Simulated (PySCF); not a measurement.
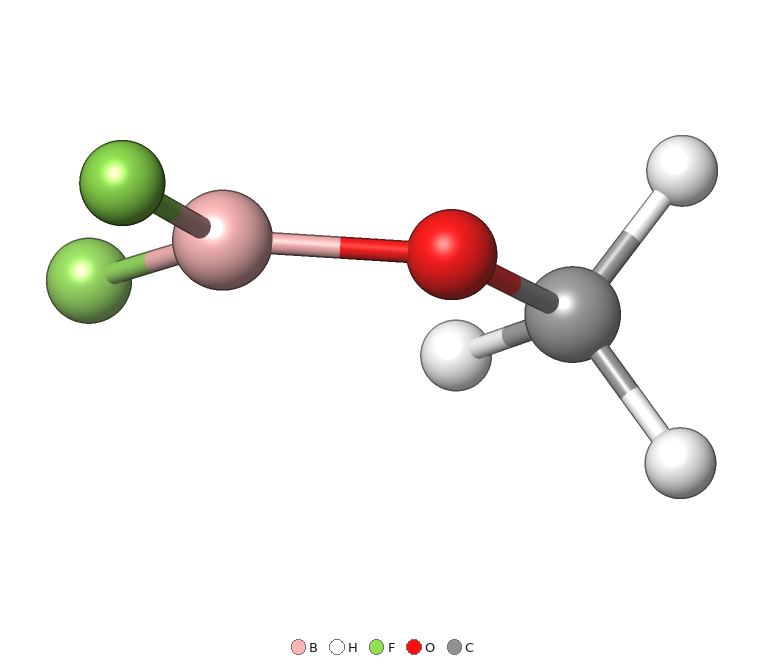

The geometry was computed by an optimisation with PBE0-D4/def2-TZVP. No frequency run is at hand to confirm it as a minimum. Method: RHF-CCSD(T), frozen core/def2-SVP, density fitting (PySCF 2.14.0).

> What is the T1 diagnostic?

0.012.

Time and hardware: the CCSD(T)/def2-SVP run behind this (8 atoms in its input) took 28 s of wall time on 4 threads of Intel Xeon at 2.5 GHz. The host was shared with other jobs, which can slow a run.
